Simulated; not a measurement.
# Sb on Au(110), hollow start, 2x2 cell: work function, bands and core levels

What would XPS and UPS show for Sb on Au(110), hollow start, 2x2 cell? Spin–orbit coupling is left out of the bands throughout.

Calculated with an electronic-structure code; DFT, PBE, plane-wave PAW, scalar-relativistic; PAW set soft_1.

## Step 1: Starting point

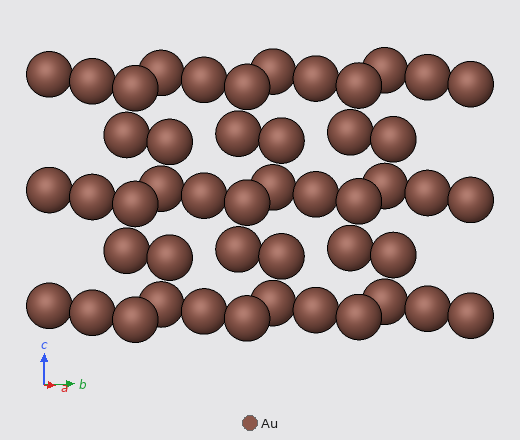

The cell as given, from the side, with the c axis up (gold brown). 2×3×1 cells are drawn. Some periodic images of atoms are drawn too.

The cell holds 5 atoms: 5 Au. Cell: a = 4.160 Å, b = 2.942 Å, c = 20.883 Å, α = 90.0°, β = 90.0°, γ = 90.0°. It derives from Au. Vacuum lies along c.

## Step 2: The clean face

The clean face is the reference for what the added atoms change.

input.yaml

```yaml
crystal:
  lattice:
    - [4.16, 0.0, 0.0]
    - [0.0, 2.9415642097, 0.0]
    - [0.0, 0.0, 20.8831284195]
  atoms:
    - { symbol: Au, position: [0.0, 0.0, 0.640858407] }
    - { symbol: Au, position: [0.5, 0.5, 0.570429204] }
    - { symbol: Au, position: [0.0, 0.0, 0.5] }
    - { symbol: Au, position: [0.5, 0.5, 0.429570796] }
    - { symbol: Au, position: [0.0, 0.0, 0.359141593] }
kpoints:
  mp_grid: { grid: [10, 14, 1] }
scf:
  occupations: { method: fermi_dirac, width: 0.05 }
  n_extra_bands: 12
hamiltonian:
  xc: pbe
  pseudopotentials: { kind: paw, paw: { folder: soft_1 } }
output:
  forces: true
  write_potential: true
  volumetric_format: []
  dos:
    projected: true
    de: 0.05
    e_range: [-30, 12]
    method: { smearing: { sigma: 0.1, scheme: gaussian } }
efield:
  axis: 3
  dipole_correction: true
relax:
  f_tol: 0.03
  max_steps: 50
  constraints: [{ sites: [2, 3, 4] }]
```

On the command line:

```console
dft run input.yaml --threads 8 --pin off --max-ram 40960MiB --backend cuda --events-out ev --progress --plain --runs-dir out
```

Numbers of over 12 decimals in the logs are rounded to 6 here.

The program printed:

```text
The last accepted step is kept in <dir> (removed where the run ends without a failure and the disk answers)
scf.n_extra_bands = 12 over 48 filled bands (N_el = 95.0): the run solves 60 bands
Engine: dft, aarch64-unknown-linux-gnu
Pseudopotentials: kind: paw
Pseudopotential: Au, paw, valence charge 19, recommended cutoff 420 eV (normal), soft_1/Au.paw
Functional definition: PBE
  parameter kappa = 0.804
  parameter beta = 0.066725
  exchange = pbe_x(kappa = kappa, mu = beta*pi^2/3)
  correlation = pbe_c(beta = beta)
[...]
Crystal: 5 atoms, lattice volume = 255.545 Å³
Basis set: ecut = 420 eV, 4953 PW (Γ), exchange–correlation on 60×40×288 points (8 copies of the dense FFT grid, shifted against one another)
Bands: 60, of which v1, the nominal top of the filled ones, is band 48 counted from 1 (47 counted from 0)
Symmetry: 4 space group operations
k-points: 48 of 140
Non-local potential: Au, projectors of the file, l = 0: 3, l = 1: 2, l = 2: 2, l = 3: 1
PAW form: soft (Blöchl's): semilocal exchange-correlation on the pseudo side does not see the compensation charge
PAW one-centre angular grid: Au, 590 points (default); XC on 64 Gauss nodes
Initial density: superposition of atomic densities (neutral atoms: chi_scale 0, normalization atom)
Initial wavefunctions: pseudopotential atomic-orbital guess
[...]
Functional: x = pbe(κ = 0.804, μ = 0.219515), c = pbe(β = 0.066725)
SCF iter   1: F=—  HF=-65755.678516 eV  |F-HF|=—  |Δ(HF+E_count)|=         —  Δρ=3.58e-2  dr2=4.11e0  ethr=3.10e-3  p=0.000 e·Å  D=5.12e-14 V/Å  ΔV_dip=-0.00 eV  dr2_dipole=4.06e-9  V_vac-E_F(+/−)=4.36/4.36 eV  ⟨swp⟩=8.7  Hψ=12833  notcnv=0  defer=19
efield: sawtooth ramp at fractional position 0.9500 (placed from the atoms, in the widest stretch of the axis that holds none; the zero of the levels goes with the place), width 0.1000; the density the first Hamiltonian is built on has a dipole p = 0.000 e·Å; the dipole correction subtracts the counter field D = 5.12e-14 V/Å, which shifts the + side's vacuum level by -0.00 eV against the − side's; the planar-averaged density in the ramp window peaks in size at 4.8e-6 e/Å³
preconditioner: auto → LDOS  [metal: Δε(μ)=0.100 eV  Ē_g=8.682 eV  σ=0.050 eV  W_gap=0.44  n_scr=46 (ndim 8)  ℏωp=17.2 eV  f_vac=0.585  D(μ)=1.58/eV (n_scr^D=6)  β→1.0]
SCF iter   2: F=—  HF=-65755.862311 eV  |F-HF|=—  |Δ(HF+E_count)|=   1.84e-1  Δρ=3.86e-2  dr2=3.93e0  ethr=3.10e-3  p=-0.000 e·Å  D=-1.31e-5 V/Å  ΔV_dip=0.00 eV  dr2_dipole=1.95e-8  V_vac-E_F(+/−)=5.15/5.15 eV  ⟨swp⟩=3.1  Hψ=7331  notcnv=0  defer=48
[...]
SCF iter   7: F=-65754.583657 eV  HF=-65754.583656 eV  |F-HF|=5.48e-7  |Δ(HF+E_count)|=   1.83e-5  Δρ=2.32e-5  dr2=1.14e-6  ethr=2.37e-8  p=-0.000 e·Å  D=-6.62e-8 V/Å  ΔV_dip=0.00 eV  dr2_dipole=1.89e-13  V_vac-E_F(+/−)=5.01/5.01 eV  ⟨swp⟩=17.9  Hψ=27612  notcnv=0
SCF 1 converged in 7 iterations: F = -65754.583657 eV  dr2 = 1.14e-6
  greatest PAW one-centre occupation: 1.000 electrons in one spin orbital (limit 2), on the Au atom at site 1 (counted from 0), in its partial waves of l = 0
relax step   1: F+E_penalty+E_count = -65754.58365667 eV  Δ(F+E_penalty+E_count) = +0.000e0 eV  max|allowed force component| = 4.733e-1 eV/Å  Δτ_max = 0.0000 Å  (7 SCF iters, dr2 threshold 2.25e-5 eV, accepted)
[...]
iter 1 solved again at ethr=4.44e-5 eV; its pass at ethr=3.10e-3 eV (dr2=4.22e-2 eV) is discarded
SCF iter   1: F=—  HF=-65754.627781 eV  |F-HF|=—  |Δ(HF+E_count)|=         —  Δρ=3.25e-3  dr2=3.93e-2  ethr=4.44e-5  p=0.000 e·Å  D=1.03e-6 V/Å  ΔV_dip=-0.00 eV  dr2_dipole=4.57e-3  V_vac-E_F(+/−)=4.99/4.99 eV  ⟨swp⟩=2.0  Hψ=11659  notcnv=0  defer=232
efield: sawtooth ramp at fractional position 0.9500 (handed on by an earlier solve), width 0.1000; the density the first Hamiltonian is built on has a dipole p = 0.000 e·Å; the dipole correction subtracts the counter field D = 1.03e-6 V/Å, which shifts the + side's vacuum level by -0.00 eV against the − side's; the planar-averaged density in the ramp window peaks in size at 3.3e-6 e/Å³
preconditioner: auto → LDOS  [metal: Δε(μ)=0.024 eV  Ē_g=9.204 eV  σ=0.050 eV  W_gap=0.12  n_scr=46 (ndim 8)  ℏωp=17.2 eV  f_vac=0.585  D(μ)=1.61/eV (n_scr^D=6)  β→1.0]
[...]
SCF 2 converged in 5 iterations: F = -65754.623803 eV  dr2 = 2.45e-6
[...]
relax step   2: F+E_penalty+E_count = -65754.62380303 eV  Δ(F+E_penalty+E_count) = -4.015e-2 eV  max|allowed force component| = 1.107e-1 eV/Å  Δτ_max = 0.1101 Å  (5 SCF iters, dr2 threshold 1.40e-5 eV, accepted)
[...]
SCF 3 converged in 6 iterations: F = -65754.624977 eV  dr2 = 3.35e-8
relax step   3: F+E_penalty+E_count = -65754.62497690 eV  Δ(F+E_penalty+E_count) = -1.174e-3 eV  max|allowed force component| = 3.386e-2 eV/Å  Δτ_max = 0.0341 Å  (6 SCF iters, accepted)
[...]
SCF 4 converged in 5 iterations: F = -65754.625192 eV  dr2 = 2.90e-8
relax step   4: F+E_penalty+E_count = -65754.62519165 eV  Δ(F+E_penalty+E_count) = -2.147e-4 eV  max|allowed force component| = 2.934e-3 eV/Å  Δτ_max = 0.0104 Å  (5 SCF iters, accepted)
[...]
SCF converged after 5 iterations
Free energy (F): -65754.625192 eV
Harris-Foulkes:  -65754.625192 eV  (|F-HF|=5.98e-9)
Internal energy: -65754.611811 eV  (E = F + TS)
E sigma→0 (E₀):  -65754.618501 eV
Entropy (-TS):   -0.013381 eV (-2.676 meV/atom)
Fermi energy:    3.447510 eV
Dipole field:    D = 0.001093 V/Å  (p = 0.001543 e·Å, saw-weighted, corrected)
Work function:   Φ+ = 4.9766 eV   Φ− = 4.9994 eV
Levels:          The Fermi level and band energies are counted from a zero that moves with the ramp; work functions are not
--- Per-component energies (eV) ---
  E_band       = -2612.651361
  E_kinetic    = 2885.656497
  E_local      = -107930.796456  (includes V_loc(G=0)·N_el)
  E_nonlocal   = 491.576905
  E_hartree    = 52612.779926
  E_xc         = -1071.490379
  E_vxc        = -1300.176180  (∫ρ·V_xc dr)
  E_paw        = -48659.869490  (= ΣΔE_a)
  E_vpaw       = -1984.467879  (= ΣTr[D̂ρ^β])
  E_aug_tail   = 0.008198  (compensation charges beyond the density's cutoff)
  E_efield     = 0.000001  (sawtooth field / dipole correction)
  E_vefield    = -0.000539  (∫n·V_field dr)
  E_ewald      = 35917.522985
  E_smearing   = -0.013381  (= −TS)
  E_closure    = -0.000000  (closes the sum)
  Σ components = -65754.625192   (vs F -65754.625192, Δ=0.00e0)
--- Forces (eV/Å), atoms counted from 1 ---
  atom   1  Au     0.00000000     0.00000000    -0.00087449
  atom   2  Au     0.00000000     0.00000000     0.00293394
  atom   3  Au     0.00000000     0.00000000    -0.08888626
  atom   4  Au     0.00000000     0.00000000    -0.34396417
  atom   5  Au     0.00000000     0.00000000     0.43081514
  max |Σ_I F_I| component: 2.42e-5 eV/Å
--- Band table (eV; the first three rows and the last of 48) ---
  k-point 0: bands = [... 44 lower, 1.4925, 1.6441, 1.9057, 2.1914, 4.0688, 6.0144, 6.7851, 8.2466, ... 8 higher]
  k-point 1: bands = [... 44 lower, 1.4408, 1.7169, 1.8054, 2.2424, 4.1859, 6.3114, 6.8847, 8.3375, ... 8 higher]
  k-point 2: bands = [... 44 lower, 1.3585, 1.5487, 1.8659, 2.3911, 4.5147, 7.0819, 7.1571, 8.5546, ... 8 higher]
  k-point 47: bands = [... 44 lower, 1.8639, 4.0225, 4.2314, 6.3597, 6.4232, 6.4845, 6.5900, 6.7788, ... 8 higher]
--- Relaxed structure (4 steps of the walk, 4 accepted, 0 SCFs on fresh bases) ---
  F+E_penalty+E_count = -65754.62519165 eV   max|allowed force component| = 2.934e-3 eV/Å
  atoms:
    - { symbol: Au, position: [0.0, 0.0, 0.637089] }
    - { symbol: Au, position: [0.5, 0.5, 0.575445] }
    - { symbol: Au, position: [0.0, 0.0, 0.500000] }
    - { symbol: Au, position: [0.5, 0.5, 0.429571] }
    - { symbol: Au, position: [0.0, 0.0, 0.359142] }
```

It took 4.5 s on 1 × NVIDIA GB200 with 8 threads of Arm Neoverse V2, shared host; peak memory 1.5 GiB.

Step by step:

```tsv
step	energy less that of the first step (eV)	largest force component (eV/Å)
1	0.0000	0.4733
2	-0.0401	0.1107
3	-0.0413	0.0339
4	-0.0415	0.0029
```

Forces are held to the 4 operations that the run works with; a distortion that breaks them can't arise in this run.

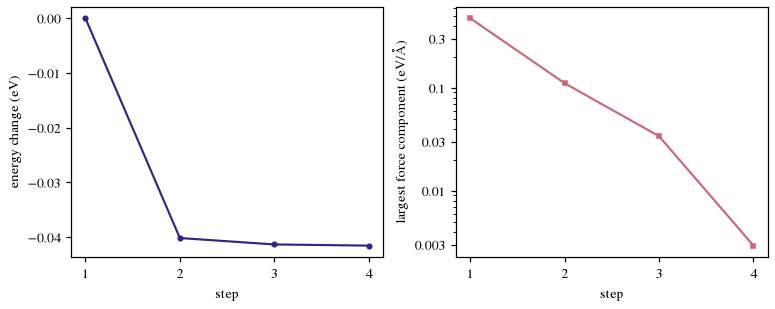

Energy and largest force along the relaxation.

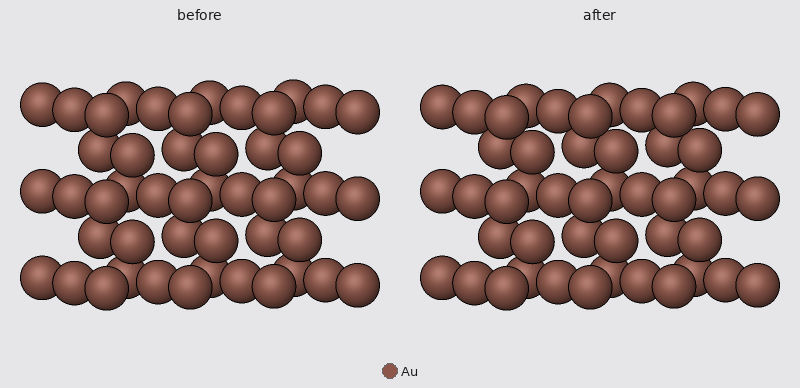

Before and after, at one scale.

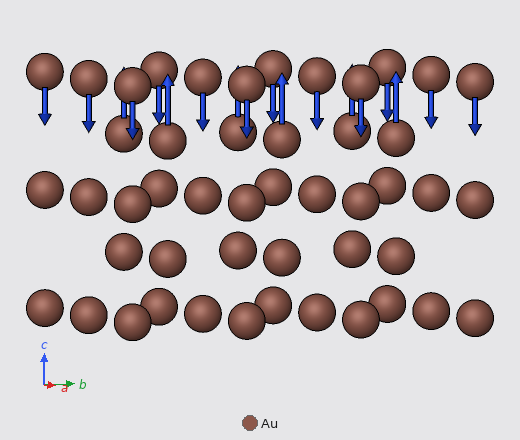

Displacements in the relaxation, exaggerated; the longest in the cell stands for 0.10 Å. 2×3×1 cells are drawn. Some periodic images of atoms are drawn too.

The atoms that moved most (Å):

```tsv
atom	dx	dy	dz	length
Au2	0.000	0.000	0.105	0.105
Au1	0.000	0.000	-0.079	0.079
```

The relaxed structure:

```xyz
5
Lattice="4.1600 0.0000 0.0000 0.0000 2.9416 0.0000 0.0000 0.0000 20.8831" Properties=species:S:1:pos:R:3
Au    0.0000    0.0000   13.3044
Au    2.0800    1.4708   12.0171
Au    0.0000    0.0000   10.4416
Au    2.0800    1.4708    8.9708
Au    0.0000    0.0000    7.5000
```

This step gave:

```
free energy                                    : -65754.6252 eV
energy at zero smearing                        : -65754.6185 eV
smearing term TS                               : 0.01338 eV
Fermi energy                                   : 3.448 eV
symmetry operations                            : 4
zero of energy                                 : Fermi level
share of occupied states in no projected shell : 0.011 of the occupied states in the window
DOS at the Fermi level                         : 1.649 states/eV/cell
work function, upper face                      : 4.976 eV
work function, lower face                      : 5.000 eV
```

The planar mean, electrostatic potential oscillates, so the rows of the table below give means over windows of 2 Å about each position, cut where the curve ends. Its maxima inside the range that stand out by 2 % of the span (Å: eV): 8.3: -6.19, 9.7: -6.49, 11.2: -5.07. Its minima: 7.5: -7.96, 9.0: -8.59, 10.4: -8.57, 12.6: -8.99.

From the Fermi level. The planar mean, electrostatic potential by z; means over each step:

```tsv
z (Å)	planar mean, electrostatic potential (eV)
0	4.99
2	5.00
4	4.99
6	3.16
8	-7.07
10	-7.54
12	-7.73
14	-1.81
16	4.91
18	4.98
20	4.98
```

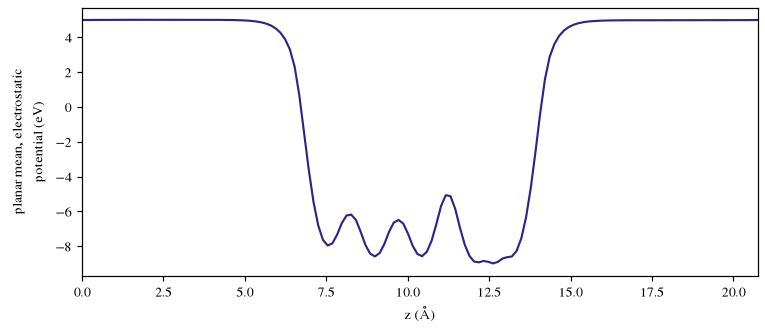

Planar mean, electrostatic potential against z.

Recipe: projected DOS times atomic cross section and asymmetry factor (unpolarised light, 45° from the beam), occupied states only, Fermi edge at 77 K, a Lorentzian width of 0.05 eV growing by 0.05 eV per eV of binding energy, and a resolution of 0.6 eV. Each atom is damped by exp[−depth/(λ cos θ)], θ = 0° from the normal, λ from the universal curve. Curves are cut 10 eV under the photon energy, above any shell that the free atom's threshold puts out of reach, or at the lower edge of the window: 10.2 eV at 21.2 eV, 10.2 eV at 60 eV, 10.2 eV at 150 eV, 10.2 eV at 1486.7 eV and 10.2 eV at 8047.8 eV. Matrix elements of the solid and inelastic losses aren't modelled, nor non-dipole terms, which matter above 3 keV.

Share of each shell in the spectrum's area (%), by photon energy:

```tsv
shell	21.2 eV	60 eV	150 eV	1486.7 eV	8047.8 eV
Au 6s	0.3	0.1	2.5	1.1	3.6
Au 5d	99.7	99.9	97.4	98.8	96.3
```

At the Fermi level the DOS is 1.65 states/eV a cell.

[end of part 1 of 4]

[Logs are printed without paths, hosts, clocks, repeated set-up lines and the standing remarks that a program may print on its own settings, such as how far it seeks lower states.]

[Hosts, paths, dates, database ids (printed as entryN), source tags and the programs' standing remarks are cut or masked in the printed files.]

[Maps of the electrostatic potential energy from the program leave out the sawtooth potential of an applied field or a dipole correction, so their vacuum need not be flat; work functions include it.]
